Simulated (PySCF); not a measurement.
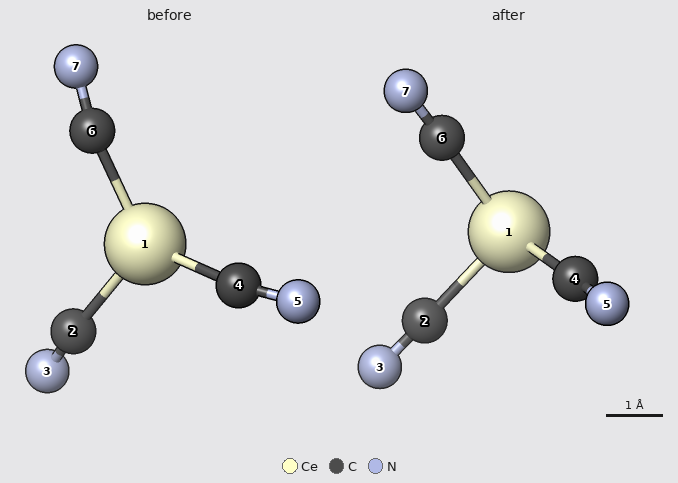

The structure of CeC3N3 (charge +1) before (left) and after (right) a relaxation, at one scale.

The picture is a ball-and-stick view, seen at a tilt.

The start is a saddle point found before, displaced along its imaginary mode.

Method: PySCF 2.14.0, RKS PBE, Ce lcecp-2-SVP with ECP46, C def2-SVP, N def2-SVP; non-relativistic Hamiltonian with scalar-relativistic core potentials; density fitting.

Input
```
mol = gto.M(atom='''
Ce    -0.00000    -0.00000    -0.08393
C      2.28580     0.00002     0.25000
N      3.47146     0.00003     0.06529
C     -1.14292     1.97955     0.25000
N     -1.73576     3.00636     0.06529
C     -1.14288    -1.97957     0.25000
N     -1.73570    -3.00639     0.06529''',
    basis={'Ce': 'lcecp-2-SVP', 'C': 'def2-SVP', 'N': 'def2-SVP'},
    ecp={'Ce': 'lcecp-2-SVP'},
    charge=1, spin=0)
mf = dft.RKS(mol, xc='PBE')
mf.grids.atom_grid = (50, 194)  # f atoms: at least (60, 302), unpruned
mf = mf.density_fit()  # Ce AutoAux, C def2-universal-JKFIT, N def2-universal-JKFIT
mf.conv_tol = 1e-08; mf.max_cycle = 55
mf.kernel(dm0)
# quasi-Newton relaxation in Cartesian coordinates to a largest gradient under 0.00045 Eh/bohr, steps kept in the point group
```

Run as
```bash
OMP_NUM_THREADS=2 python run.py
```

Describe what moved and what it gained.

The largest move after the best rigid fit is that of Ce1, 0.80 Å. By element the largest moves are Ce 0.80 Å, N 0.59 Å, C 0.30 Å. Near-neighbour distances that change, for instance: Ce1–C2 2.310 → 2.274 Å, C2–N3 1.200 → 1.186 Å. Bond angles that change, for instance: Ce1–C4–N5 162.8° → 177.2°, C2–Ce1–C4 117.9° → 105.0°. After 18 geometry steps the energy has fallen by 0.234 eV. Largest force component: 1.4 eV/Å at the start, 0.0013 eV/Å at the end.

Timing: the PySCF run behind this (7 atoms in its input) took 93 s on 2 threads of Arm Neoverse V2. The host was shared with other jobs, which can slow a run.
